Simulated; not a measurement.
# Run report: SnPH6Cl, molecular dynamics (part 1 of 4)

- system: SnPH6Cl
- method: RKS PBE/def2-SVP

It belongs to a series of runs on one base structure; here: dynamics from the highest image of the converged band. Figures and captions count atoms from 1; the log counts them from 0 in places.

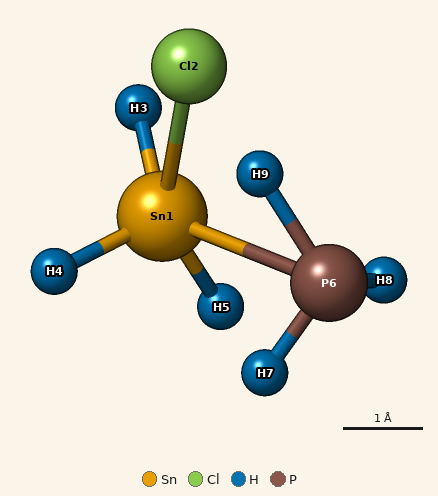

The input geometry (ball-and-stick view, seen at a tilt; atoms are numbered from 1 in the order of the input). Sticks mark near contacts. Bond lengths as drawn: Cl–Sn 2.77 Å, H–P 1.43 to 1.66 Å, H–Sn 1.72 to 1.75 Å and P–Sn 2.97 Å.

## The input
```yaml
crystal:
  periodic: [false, false, false]
  atoms:
    - { symbol: Sn, position_ang: [-0.302175, -0.191232, -0.006059] }
    - { symbol: Cl, position_ang: [0.162846, 1.039213, 2.427015] }
    - { symbol: H, position_ang: [1.333833, -0.710507, 0.189433] }
    - { symbol: H, position_ang: [-0.524445, 1.293321, -0.84957] }
    - { symbol: H, position_ang: [-1.071584, -1.499279, -0.876596] }
    - { symbol: P, position_ang: [-2.77001, -0.234467, 1.647084] }
    - { symbol: H, position_ang: [-3.159859, 0.127782, 0.316319] }
    - { symbol: H, position_ang: [-2.530073, -1.627588, 1.420475] }
    - { symbol: H, position_ang: [-1.355232, 0.490655, 2.115099] }
basis:
  gaussian: { orbitals: def2-SVP }
hamiltonian:
  xc: pbe
md:
  timestep: 0.5
  n_steps: 200
  ensemble: nve
  temperature: 100.0
  initial_velocities: maxwell_boltzmann
  seed: 6918
```

Hardware: 2 threads of Arm Neoverse N1, 24 GiB of memory available, shared host.

Launch command:
```bash
dft run input.yaml --threads 2 --pin off --max-ram 3072MiB --backend cpu --events-out ev --progress --plain --runs-dir out
```

## The program's output
```
Engine: dft, aarch64-unknown-linux-gnu
Functional definition: PBE
  parameter kappa = 0.804
  parameter beta = 0.06672455060314922
  exchange = pbe_x(kappa = kappa, mu = beta*pi^2/3)
  correlation = pbe_c(beta = beta)
1041 factors; their error is unknown
mean field evaluation 1: about -27720.8782 eV, gradient 1.9e1 eV
mean field evaluation 2: about -27720.5224 eV, gradient 2.2e1 eV
mean field evaluation 4: about -27722.0143 eV, gradient 1.5e0 eV
mean field evaluation 8: about -27722.0271 eV, gradient 4.3e-2 eV
mean field evaluation 16: about -27722.0039 eV, gradient 2.9e-5 eV
mean field -27722.00390947 eV, -1018.7648530237 hartree, gradient 2.9e-5 eV, S^2 0.000000; 0 other end points of the search recorded, 0 dependent functions left out
the calculation of the forces begins
reference -27722.00394772 eV, -1018.7648544294 hartree; 30, 30 occupied and 62, 62 virtual orbitals, 1041 factors
md step     0: t =     0.00 fs  T =   100.0 K  F+E_penalty+E_count = -27722.00390947 eV  E_kin = 0.090482 eV  conserved = -27721.91342747 eV  (25 SCF iters)
these checks for a lower state are left out or cut short: starts, cluster_reference, orbital_swaps, neighbouring_geometries, increment
1041 factors; their error is unknown
mean field -27722.00326632 eV, -1018.7648293886 hartree, gradient 1.2e-5 eV, S^2 0.000000; 0 other end points of the search recorded, 0 dependent functions left out
the calculation of the forces begins
reference -27722.00330458 eV, -1018.7648307946 hartree; 30, 30 occupied and 62, 62 virtual orbitals, 1041 factors
md step     1: t =     0.50 fs  T =    99.3 K  F+E_penalty+E_count = -27722.00326632 eV  E_kin = 0.089842 eV  conserved = -27721.91342401 eV  (28 SCF iters)
[... from here on the SCF iterations and repeated set-up lines of each step are left out, up to the last step ...]
md step     2: t =     1.00 fs  T =    97.4 K  F+E_penalty+E_count = -27722.00152515 eV  E_kin = 0.088111 eV  conserved = -27721.91341397 eV  (28 SCF iters)
md step     3: t =     1.50 fs  T =    94.4 K  F+E_penalty+E_count = -27721.99884638 eV  E_kin = 0.085448 eV  conserved = -27721.91339863 eV  (28 SCF iters)
md step     4: t =     2.00 fs  T =    90.7 K  F+E_penalty+E_count = -27721.99547379 eV  E_kin = 0.082094 eV  conserved = -27721.91338016 eV  (28 SCF iters)
md step     5: t =     2.50 fs  T =    86.6 K  F+E_penalty+E_count = -27721.99170025 eV  E_kin = 0.078339 eV  conserved = -27721.91336123 eV  (28 SCF iters)
md step     6: t =     3.00 fs  T =    82.3 K  F+E_penalty+E_count = -27721.98782537 eV  E_kin = 0.074481 eV  conserved = -27721.91334440 eV  (28 SCF iters)
md step     7: t =     3.50 fs  T =    78.2 K  F+E_penalty+E_count = -27721.98411339 eV  E_kin = 0.070781 eV  conserved = -27721.91333211 eV  (28 SCF iters)
md step     8: t =     4.00 fs  T =    74.5 K  F+E_penalty+E_count = -27721.98075732 eV  E_kin = 0.067431 eV  conserved = -27721.91332584 eV  (28 SCF iters)
md step     9: t =     4.50 fs  T =    71.3 K  F+E_penalty+E_count = -27721.97785756 eV  E_kin = 0.064532 eV  conserved = -27721.91332567 eV  (28 SCF iters)
md step    10: t =     5.00 fs  T =    68.6 K  F+E_penalty+E_count = -27721.97541861 eV  E_kin = 0.062088 eV  conserved = -27721.91333071 eV  (28 SCF iters)
md step    11: t =     5.50 fs  T =    66.3 K  F+E_penalty+E_count = -27721.97336267 eV  E_kin = 0.060023 eV  conserved = -27721.91333921 eV  (28 SCF iters)
md step    12: t =     6.00 fs  T =    64.3 K  F+E_penalty+E_count = -27721.97155684 eV  E_kin = 0.058208 eV  conserved = -27721.91334897 eV  (28 SCF iters)
md step    13: t =     6.50 fs  T =    62.4 K  F+E_penalty+E_count = -27721.96984792 eV  E_kin = 0.056490 eV  conserved = -27721.91335775 eV  (28 SCF iters)
md step    14: t =     7.00 fs  T =    60.5 K  F+E_penalty+E_count = -27721.96809730 eV  E_kin = 0.054734 eV  conserved = -27721.91336372 eV  (28 SCF iters)
md step    15: t =     7.50 fs  T =    58.4 K  F+E_penalty+E_count = -27721.96620993 eV  E_kin = 0.052844 eV  conserved = -27721.91336557 eV  (28 SCF iters)
md step    16: t =     8.00 fs  T =    56.1 K  F+E_penalty+E_count = -27721.96415349 eV  E_kin = 0.050790 eV  conserved = -27721.91336305 eV  (28 SCF iters)
md step    17: t =     8.50 fs  T =    53.7 K  F+E_penalty+E_count = -27721.96196485 eV  E_kin = 0.048608 eV  conserved = -27721.91335657 eV  (26 SCF iters)
md step    18: t =     9.00 fs  T =    51.3 K  F+E_penalty+E_count = -27721.95974503 eV  E_kin = 0.046398 eV  conserved = -27721.91334694 eV  (28 SCF iters)
md step    19: t =     9.50 fs  T =    49.0 K  F+E_penalty+E_count = -27721.95764531 eV  E_kin = 0.044310 eV  conserved = -27721.91333547 eV  (28 SCF iters)
md step    20: t =    10.00 fs  T =    47.0 K  F+E_penalty+E_count = -27721.95584678 eV  E_kin = 0.042523 eV  conserved = -27721.91332357 eV  (28 SCF iters)
md step    21: t =    10.50 fs  T =    45.6 K  F+E_penalty+E_count = -27721.95453766 eV  E_kin = 0.041225 eV  conserved = -27721.91331265 eV  (28 SCF iters)
md step    22: t =    11.00 fs  T =    44.9 K  F+E_penalty+E_count = -27721.95389135 eV  E_kin = 0.040588 eV  conserved = -27721.91330383 eV  (28 SCF iters)
md step    23: t =    11.50 fs  T =    45.0 K  F+E_penalty+E_count = -27721.95404864 eV  E_kin = 0.040751 eV  conserved = -27721.91329807 eV  (28 SCF iters)
md step    24: t =    12.00 fs  T =    46.2 K  F+E_penalty+E_count = -27721.95510451 eV  E_kin = 0.041809 eV  conserved = -27721.91329535 eV  (28 SCF iters)
md step    25: t =    12.50 fs  T =    48.4 K  F+E_penalty+E_count = -27721.95710360 eV  E_kin = 0.043808 eV  conserved = -27721.91329580 eV  (28 SCF iters)
md step    26: t =    13.00 fs  T =    51.7 K  F+E_penalty+E_count = -27721.96004039 eV  E_kin = 0.046741 eV  conserved = -27721.91329899 eV  (28 SCF iters)
md step    27: t =    13.50 fs  T =    55.9 K  F+E_penalty+E_count = -27721.96386635 eV  E_kin = 0.050562 eV  conserved = -27721.91330423 eV  (28 SCF iters)
md step    28: t =    14.00 fs  T =    61.0 K  F+E_penalty+E_count = -27721.96850085 eV  E_kin = 0.055190 eV  conserved = -27721.91331074 eV  (28 SCF iters)
md step    29: t =    14.50 fs  T =    66.9 K  F+E_penalty+E_count = -27721.97384409 eV  E_kin = 0.060526 eV  conserved = -27721.91331785 eV  (27 SCF iters)
md step    30: t =    15.00 fs  T =    73.5 K  F+E_penalty+E_count = -27721.97978894 eV  E_kin = 0.066464 eV  conserved = -27721.91332473 eV  (26 SCF iters)
md step    31: t =    15.50 fs  T =    80.6 K  F+E_penalty+E_count = -27721.98623135 eV  E_kin = 0.072900 eV  conserved = -27721.91333121 eV  (27 SCF iters)
md step    32: t =    16.00 fs  T =    88.1 K  F+E_penalty+E_count = -27721.99307556 eV  E_kin = 0.079738 eV  conserved = -27721.91333718 eV  (27 SCF iters)
md step    33: t =    16.50 fs  T =    96.0 K  F+E_penalty+E_count = -27722.00023627 eV  E_kin = 0.086894 eV  conserved = -27721.91334275 eV  (27 SCF iters)
md step    34: t =    17.00 fs  T =   104.2 K  F+E_penalty+E_count = -27722.00763774 eV  E_kin = 0.094290 eV  conserved = -27721.91334812 eV  (27 SCF iters)
md step    35: t =    17.50 fs  T =   112.6 K  F+E_penalty+E_count = -27722.01521176 eV  E_kin = 0.101858 eV  conserved = -27721.91335328 eV  (27 SCF iters)
md step    36: t =    18.00 fs  T =   121.1 K  F+E_penalty+E_count = -27722.02289726 eV  E_kin = 0.109539 eV  conserved = -27721.91335813 eV  (26 SCF iters)
md step    37: t =    18.50 fs  T =   129.6 K  F+E_penalty+E_count = -27722.03064225 eV  E_kin = 0.117280 eV  conserved = -27721.91336271 eV  (26 SCF iters)
md step    38: t =    19.00 fs  T =   138.2 K  F+E_penalty+E_count = -27722.03840710 eV  E_kin = 0.125041 eV  conserved = -27721.91336612 eV  (26 SCF iters)
md step    39: t =    19.50 fs  T =   146.8 K  F+E_penalty+E_count = -27722.04617245 eV  E_kin = 0.132805 eV  conserved = -27721.91336793 eV  (27 SCF iters)
md step    40: t =    20.00 fs  T =   155.4 K  F+E_penalty+E_count = -27722.05394594 eV  E_kin = 0.140578 eV  conserved = -27721.91336780 eV  (27 SCF iters)
md step    41: t =    20.50 fs  T =   164.0 K  F+E_penalty+E_count = -27722.06176901 eV  E_kin = 0.148404 eV  conserved = -27721.91336540 eV  (27 SCF iters)
md step    42: t =    21.00 fs  T =   172.8 K  F+E_penalty+E_count = -27722.06972256 eV  E_kin = 0.156362 eV  conserved = -27721.91336019 eV  (26 SCF iters)
md step    43: t =    21.50 fs  T =   181.9 K  F+E_penalty+E_count = -27722.07793174 eV  E_kin = 0.164580 eV  conserved = -27721.91335194 eV  (26 SCF iters)
md step    44: t =    22.00 fs  T =   191.4 K  F+E_penalty+E_count = -27722.08656734 eV  E_kin = 0.173227 eV  conserved = -27721.91334062 eV  (27 SCF iters)
md step    45: t =    22.50 fs  T =   201.7 K  F+E_penalty+E_count = -27722.09584224 eV  E_kin = 0.182515 eV  conserved = -27721.91332699 eV  (27 SCF iters)
md step    46: t =    23.00 fs  T =   213.0 K  F+E_penalty+E_count = -27722.10599760 eV  E_kin = 0.192685 eV  conserved = -27721.91331268 eV  (26 SCF iters)
md step    47: t =    23.50 fs  T =   225.4 K  F+E_penalty+E_count = -27722.11727544 eV  E_kin = 0.203975 eV  conserved = -27721.91330023 eV  (26 SCF iters)
md step    48: t =    24.00 fs  T =   239.4 K  F+E_penalty+E_count = -27722.12987675 eV  E_kin = 0.216584 eV  conserved = -27721.91329325 eV  (26 SCF iters)
md step    49: t =    24.50 fs  T =   254.9 K  F+E_penalty+E_count = -27722.14390941 eV  E_kin = 0.230614 eV  conserved = -27721.91329515 eV  (26 SCF iters)
md step    50: t =    25.00 fs  T =   271.9 K  F+E_penalty+E_count = -27722.15933960 eV  E_kin = 0.246032 eV  conserved = -27721.91330775 eV  (27 SCF iters)
md step    51: t =    25.50 fs  T =   290.3 K  F+E_penalty+E_count = -27722.17596425 eV  E_kin = 0.262634 eV  conserved = -27721.91333064 eV  (26 SCF iters)
md step    52: t =    26.00 fs  T =   309.5 K  F+E_penalty+E_count = -27722.19341837 eV  E_kin = 0.280057 eV  conserved = -27721.91336118 eV  (26 SCF iters)
md step    53: t =    26.50 fs  T =   329.2 K  F+E_penalty+E_count = -27722.21122147 eV  E_kin = 0.297827 eV  conserved = -27721.91339421 eV  (27 SCF iters)
md step    54: t =    27.00 fs  T =   348.6 K  F+E_penalty+E_count = -27722.22885748 eV  E_kin = 0.315434 eV  conserved = -27721.91342364 eV  (26 SCF iters)
md step    55: t =    27.50 fs  T =   367.4 K  F+E_penalty+E_count = -27722.24586846 eV  E_kin = 0.332424 eV  conserved = -27721.91344435 eV  (27 SCF iters)
md step    56: t =    28.00 fs  T =   385.1 K  F+E_penalty+E_count = -27722.26193806 eV  E_kin = 0.348485 eV  conserved = -27721.91345267 eV  (25 SCF iters)
md step    57: t =    28.50 fs  T =   401.7 K  F+E_penalty+E_count = -27722.27694775 eV  E_kin = 0.363500 eV  conserved = -27721.91344748 eV  (26 SCF iters)
md step    58: t =    29.00 fs  T =   417.3 K  F+E_penalty+E_count = -27722.29099397 eV  E_kin = 0.377564 eV  conserved = -27721.91343025 eV  (26 SCF iters)
md step    59: t =    29.50 fs  T =   432.1 K  F+E_penalty+E_count = -27722.30436561 eV  E_kin = 0.390961 eV  conserved = -27721.91340423 eV  (26 SCF iters)
md step    60: t =    30.00 fs  T =   446.6 K  F+E_penalty+E_count = -27722.31749029 eV  E_kin = 0.404116 eV  conserved = -27721.91337439 eV  (26 SCF iters)
md step    61: t =    30.50 fs  T =   461.4 K  F+E_penalty+E_count = -27722.33085852 eV  E_kin = 0.417513 eV  conserved = -27721.91334598 eV  (26 SCF iters)
md step    62: t =    31.00 fs  T =   477.0 K  F+E_penalty+E_count = -27722.34494061 eV  E_kin = 0.431617 eV  conserved = -27721.91332402 eV  (26 SCF iters)
md step    63: t =    31.50 fs  T =   493.8 K  F+E_penalty+E_count = -27722.36010653 eV  E_kin = 0.446794 eV  conserved = -27721.91331265 eV  (26 SCF iters)
md step    64: t =    32.00 fs  T =   512.0 K  F+E_penalty+E_count = -27722.37655913 eV  E_kin = 0.463244 eV  conserved = -27721.91331493 eV  (26 SCF iters)
md step    65: t =    32.50 fs  T =   531.5 K  F+E_penalty+E_count = -27722.39428731 eV  E_kin = 0.480955 eV  conserved = -27721.91333187 eV  (26 SCF iters)
md step    66: t =    33.00 fs  T =   552.2 K  F+E_penalty+E_count = -27722.41304692 eV  E_kin = 0.499684 eV  conserved = -27721.91336295 eV  (26 SCF iters)
md step    67: t =    33.50 fs  T =   573.6 K  F+E_penalty+E_count = -27722.43237084 eV  E_kin = 0.518965 eV  conserved = -27721.91340558 eV  (27 SCF iters)
md step    68: t =    34.00 fs  T =   594.8 K  F+E_penalty+E_count = -27722.45161219 eV  E_kin = 0.538157 eV  conserved = -27721.91345497 eV  (26 SCF iters)
md step    69: t =    34.50 fs  T =   615.1 K  F+E_penalty+E_count = -27722.47002090 eV  E_kin = 0.556517 eV  conserved = -27721.91350440 eV  (26 SCF iters)
md step    70: t =    35.00 fs  T =   633.6 K  F+E_penalty+E_count = -27722.48685048 eV  E_kin = 0.573305 eV  conserved = -27721.91354569 eV  (26 SCF iters)
md step    71: t =    35.50 fs  T =   649.8 K  F+E_penalty+E_count = -27722.50148608 eV  E_kin = 0.587916 eV  conserved = -27721.91357053 eV  (26 SCF iters)
md step    72: t =    36.00 fs  T =   663.1 K  F+E_penalty+E_count = -27722.51357455 eV  E_kin = 0.600003 eV  conserved = -27721.91357185 eV  (26 SCF iters)
md step    73: t =    36.50 fs  T =   673.7 K  F+E_penalty+E_count = -27722.52312873 eV  E_kin = 0.609582 eV  conserved = -27721.91354686 eV  (26 SCF iters)
md step    74: t =    37.00 fs  T =   682.0 K  F+E_penalty+E_count = -27722.53056697 eV  E_kin = 0.617068 eV  conserved = -27721.91349883 eV  (26 SCF iters)
md step    75: t =    37.50 fs  T =   688.8 K  F+E_penalty+E_count = -27722.53665751 eV  E_kin = 0.623220 eV  conserved = -27721.91343789 eV  (26 SCF iters)
md step    76: t =    38.00 fs  T =   695.1 K  F+E_penalty+E_count = -27722.54235785 eV  E_kin = 0.628978 eV  conserved = -27721.91337973 eV  (24 SCF iters)
md step    77: t =    38.50 fs  T =   702.1 K  F+E_penalty+E_count = -27722.54857683 eV  E_kin = 0.635236 eV  conserved = -27721.91334048 eV  (26 SCF iters)
md step    78: t =    39.00 fs  T =   710.2 K  F+E_penalty+E_count = -27722.55592955 eV  E_kin = 0.642598 eV  conserved = -27721.91333131 eV  (26 SCF iters)
md step    79: t =    39.50 fs  T =   719.7 K  F+E_penalty+E_count = -27722.56456882 eV  E_kin = 0.651215 eV  conserved = -27721.91335410 eV  (26 SCF iters)
md step    80: t =    40.00 fs  T =   730.3 K  F+E_penalty+E_count = -27722.57415696 eV  E_kin = 0.660756 eV  conserved = -27721.91340108 eV  (26 SCF iters)
md step    81: t =    40.50 fs  T =   741.1 K  F+E_penalty+E_count = -27722.58398603 eV  E_kin = 0.670529 eV  conserved = -27721.91345744 eV  (26 SCF iters)
md step    82: t =    41.00 fs  T =   751.2 K  F+E_penalty+E_count = -27722.59320044 eV  E_kin = 0.679693 eV  conserved = -27721.91350770 eV  (26 SCF iters)
md step    83: t =    41.50 fs  T =   759.8 K  F+E_penalty+E_count = -27722.60103748 eV  E_kin = 0.687498 eV  conserved = -27721.91353956 eV  (26 SCF iters)
md step    84: t =    42.00 fs  T =   766.4 K  F+E_penalty+E_count = -27722.60701581 eV  E_kin = 0.693468 eV  conserved = -27721.91354739 eV  (26 SCF iters)
md step    85: t =    42.50 fs  T =   770.9 K  F+E_penalty+E_count = -27722.61102752 eV  E_kin = 0.697496 eV  conserved = -27721.91353172 eV  (26 SCF iters)
md step    86: t =    43.00 fs  T =   773.5 K  F+E_penalty+E_count = -27722.61333323 eV  E_kin = 0.699836 eV  conserved = -27721.91349743 eV  (26 SCF iters)
md step    87: t =    43.50 fs  T =   774.8 K  F+E_penalty+E_count = -27722.61448355 eV  E_kin = 0.701031 eV  conserved = -27721.91345260 eV  (26 SCF iters)
md step    88: t =    44.00 fs  T =   775.6 K  F+E_penalty+E_count = -27722.61519585 eV  E_kin = 0.701790 eV  conserved = -27721.91340563 eV  (26 SCF iters)
md step    89: t =    44.50 fs  T =   776.8 K  F+E_penalty+E_count = -27722.61621841 eV  E_kin = 0.702854 eV  conserved = -27721.91336466 eV  (26 SCF iters)
md step    90: t =    45.00 fs  T =   779.0 K  F+E_penalty+E_count = -27722.61820029 eV  E_kin = 0.704864 eV  conserved = -27721.91333645 eV  (26 SCF iters)
md step    91: t =    45.50 fs  T =   782.8 K  F+E_penalty+E_count = -27722.62158308 eV  E_kin = 0.708257 eV  conserved = -27721.91332587 eV  (26 SCF iters)
md step    92: t =    46.00 fs  T =   788.2 K  F+E_penalty+E_count = -27722.62652528 eV  E_kin = 0.713190 eV  conserved = -27721.91333505 eV  (26 SCF iters)
md step    93: t =    46.50 fs  T =   795.2 K  F+E_penalty+E_count = -27722.63287159 eV  E_kin = 0.719509 eV  conserved = -27721.91336286 eV  (26 SCF iters)
md step    94: t =    47.00 fs  T =   803.2 K  F+E_penalty+E_count = -27722.64017703 eV  E_kin = 0.726773 eV  conserved = -27721.91340380 eV  (26 SCF iters)
md step    95: t =    47.50 fs  T =   811.6 K  F+E_penalty+E_count = -27722.64779606 eV  E_kin = 0.734347 eV  conserved = -27721.91344894 eV  (24 SCF iters)
md step    96: t =    48.00 fs  T =   819.6 K  F+E_penalty+E_count = -27722.65503147 eV  E_kin = 0.741546 eV  conserved = -27721.91348557 eV  (26 SCF iters)
md step    97: t =    48.50 fs  T =   826.5 K  F+E_penalty+E_count = -27722.66132947 eV  E_kin = 0.747828 eV  conserved = -27721.91350144 eV  (25 SCF iters)
md step    98: t =    49.00 fs  T =   832.2 K  F+E_penalty+E_count = -27722.66647225 eV  E_kin = 0.752985 eV  conserved = -27721.91348747 eV  (25 SCF iters)
md step    99: t =    49.50 fs  T =   836.9 K  F+E_penalty+E_count = -27722.67070908 eV  E_kin = 0.757266 eV  conserved = -27721.91344321 eV  (25 SCF iters)
md step   100: t =    50.00 fs  T =   841.5 K  F+E_penalty+E_count = -27722.67475433 eV  E_kin = 0.761375 eV  conserved = -27721.91337961 eV  (25 SCF iters)
md step   101: t =    50.50 fs  T =   846.9 K  F+E_penalty+E_count = -27722.67961335 eV  E_kin = 0.766297 eV  conserved = -27721.91331669 eV  (25 SCF iters)
md step   102: t =    51.00 fs  T =   854.3 K  F+E_penalty+E_count = -27722.68626660 eV  E_kin = 0.772989 eV  conserved = -27721.91327807 eV  (25 SCF iters)
md step   103: t =    51.50 fs  T =   864.3 K  F+E_penalty+E_count = -27722.69531216 eV  E_kin = 0.782032 eV  conserved = -27721.91327969 eV  (25 SCF iters)
md step   104: t =    52.00 fs  T =   876.9 K  F+E_penalty+E_count = -27722.70672021 eV  E_kin = 0.793397 eV  conserved = -27721.91332343 eV  (25 SCF iters)
md step   105: t =    52.50 fs  T =   891.2 K  F+E_penalty+E_count = -27722.71980896 eV  E_kin = 0.806414 eV  conserved = -27721.91339499 eV  (25 SCF iters)
```

The PBE/def2-SVP dynamics run behind this (9 atoms in its input) took 8.1 min of wall time on 2 threads of Arm Neoverse N1. The machine was shared, so the time is rough. The program was a development build.
